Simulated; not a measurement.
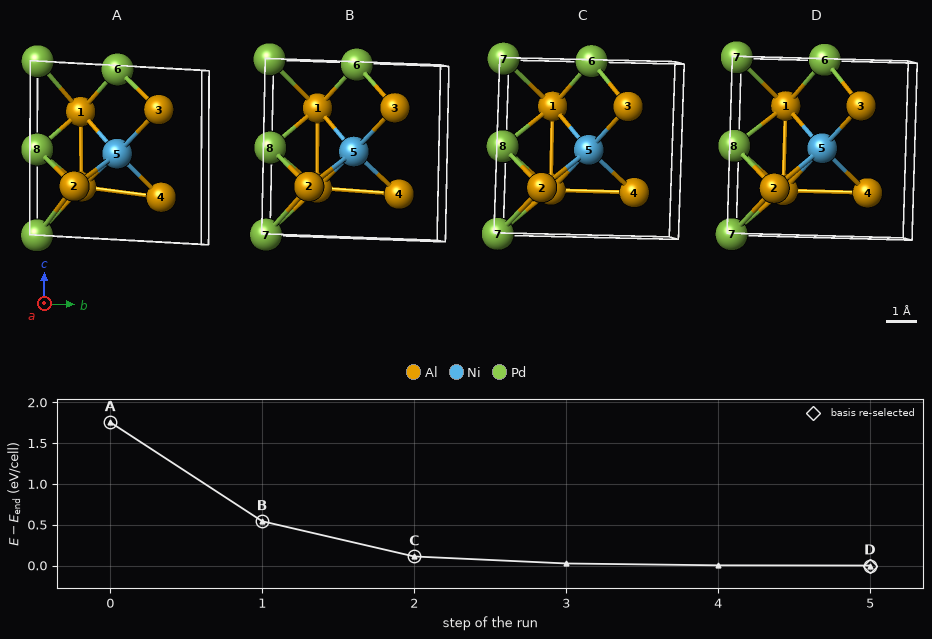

Frames of a relaxation of a crystal of Al4NiPd3 (a generated structure, set up in P1) (coarse preliminary run), marked on the history of the run. A ball-and-stick model of the cell of the calculation, seen from a free direction.

Level of theory: DFT PBE, scalar-relativistic, plane waves, PAW. (plane-wave cutoff 420 eV; k-point mesh 8 × 4 × 4; occupations gaussian; smearing width 0.2 eV; no spin polarisation; cell and atoms relaxed; force threshold 0.025 eV/Å; at most 60 steps)

Question: What happens along the run?

Answer: After 4 accepted moves (5 points after the start) the energy has fallen by 1.757 eV per cell of the calculation. Largest force component: 3 eV/Å at the start, 0.0073 eV/Å at the end. The pressure goes from 14.68 to 0.02 GPa. At 1 point the geometry stayed and the basis and grid were re-selected for the new cell (energy shift of 2.7 meV per cell of the calculation at most each time). Al1 moves most relative to the cell: 0.27 Å roughly along [−3 0 1]. Largest moves by element: Al 0.27 Å, Ni 0.21 Å, Pd 0.18 Å. The drawn cell changes as follows: a 3.030 → 3.024 Å (−0.2 %), b 5.944 → 6.079 Å (+2.3 %), c 5.987 → 6.082 Å (+1.6 %), α 93.3° → 90.0°, β 92.1° → 90.0°, γ 87.8° → 90.0°; the volume changes by +4.0 %. Near-neighbour distances that change, for instance: Al1–Pd8 2.227 → 2.628 Å, Al2–Ni5 2.204 → 2.555 Å, Al2–Pd8 2.297 → 2.629 Å, Al1–Al2 2.588 → 2.912 Å. The space group (tolerance 0.01 Å) goes from P1 (No. 1) to P4/mmm (No. 123). From step 0 to 1: Pd7 moves most (0.13 Å), volume +3.0 %, energy −1.214 eV per cell of the calculation. From step 1 to 2: Al1 moves most (0.11 Å), volume −0.9 %, energy −0.432 eV per cell of the calculation. From step 2 to 5: Ni5 moves most (0.09 Å), volume +1.8 %, energy −0.111 eV per cell of the calculation.

```csv
step,"E − E(0), meV/atom","largest force component, eV/Å","pressure, GPa","volume, Å³/atom",note
0,0.00,2.9634,14.68,13.439,
1,-151.76,1.4839,4.40,13.839,
2,-205.76,0.5851,3.49,13.720,
3,-216.51,0.2480,0.71,13.921,
4,-219.35,0.0071,-0.01,13.973,
5,-219.69,0.0073,0.02,13.973,"same geometry, new basis"
```

Limits of the set-up: an element that often carries a moment was run without spin polarisation.

Time and hardware: the PBE cell relaxation behind this (8 atoms in its input) took 59 s on 4 threads of Intel Xeon Platinum 8259CL (Skylake/Cascade Lake), with a peak memory of 0.69 GiB. The command was `dft run input.yaml --threads 4 --pin off --max-ram 8192MiB --backend cpu --events-out ev --progress --plain --runs-dir out`. The host was shared, and the program was a development build.
